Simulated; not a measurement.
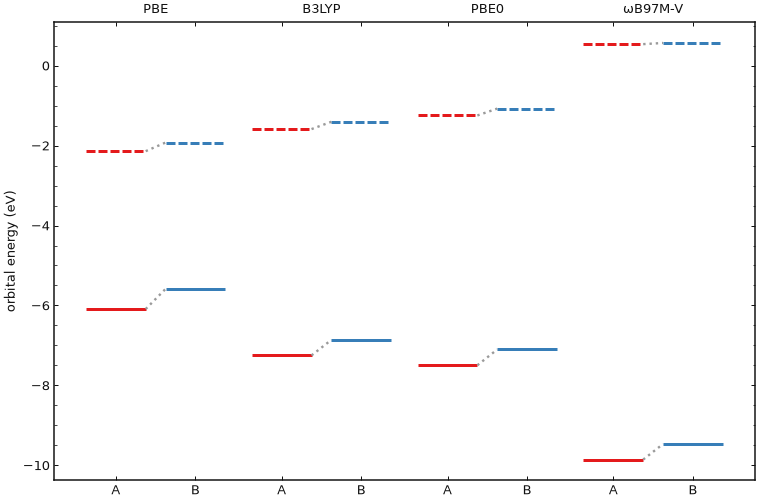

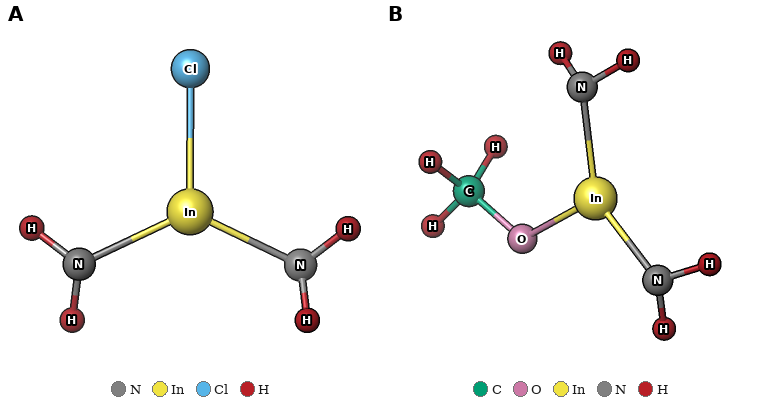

One change: A, InN₂H₄Cl (SMILES [NH2][In]([NH2])[Cl]), becomes B, CH₇InN₂O (SMILES C[O][In]([NH2])[NH2]). Cl on In is replaced by CH₃O (bound through O). HOMO (solid) and LUMO (dashed) computed in def2-TZVPP at PBE0-D4/def2-TZVP geometries, both minima by their frequencies, gas phase. Empty levels above zero depend strongly on the basis.

Q: What does the change do to HOMO and LUMO?

A: PBE: the HOMO rises by 0.50 eV, the LUMO rises by 0.22 eV, and the separation goes from 3.95 to 3.66 eV. B3LYP: the HOMO rises by 0.39 eV, the LUMO rises by 0.18 eV, and the separation goes from 5.66 to 5.46 eV. PBE0: the HOMO rises by 0.40 eV, the LUMO rises by 0.17 eV, and the separation goes from 6.25 to 6.03 eV. ωB97M-V: the HOMO rises by 0.39 eV, the LUMO rises by 0.03 eV, and the separation goes from 10.39 to 10.03 eV.

Q: Do the functionals agree on the effect?

A: They agree on the direction for both levels; the HOMO shift lies between 0.39 and 0.50 eV and the LUMO shift between 0.03 and 0.22 eV, while the separations themselves differ by up to 6.4 eV between functionals.

Caveats: core potentials past krypton; spin-orbit coupling is left out, and with In it can shift these values; one conformer of each flexible molecule.
